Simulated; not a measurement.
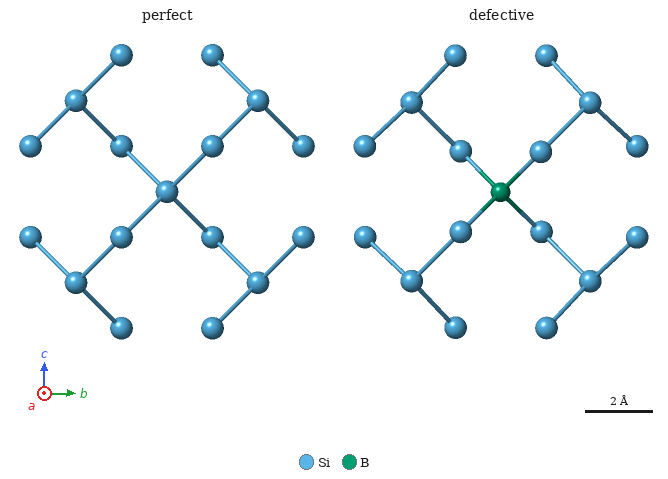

Left: perfect Si. Right: the same region with one point defect, after relaxing the atoms in a supercell of 64 sites. A ball-and-stick model of the atoms within 5.4 Å of one point, in a slice 5.0 Å thick across the line of sight, seen along the a axis.

The calculation used an electronic-structure code, DFT, PBEsol, PAW, plane waves. (plane-wave cutoff 420 eV; k-point mesh 1 × 1 × 1; mesh shifted by (0.25, 0.25, 0.25); no spin polarisation) Fermi-Dirac smearing of 0.01 eV. A uniform background neutralises the charged cell. The axes drawn are those of the host's conventional cell.

Which defect is it?

Answer. A silicon atom is replaced by boron.

The charge state of the cell is −1.

How does the lattice respond?

Answer. In the host the Si atom has 4 Si at 2.35 Å; the B atom ends with 4 Si at 2.07 to 2.09 Å. Of the host's atoms, a silicon atom moves furthest from its site, by 0.29 Å.

Limits of the set-up: the cell is charged, on a uniform background, and energies carry no finite-size correction.

Run time: the run behind this (64 atoms in its input, 3 SCF iterations) took 44 s of wall time on 7 threads of Arm Neoverse V2. The machine was shared with other jobs. The program was a development build.
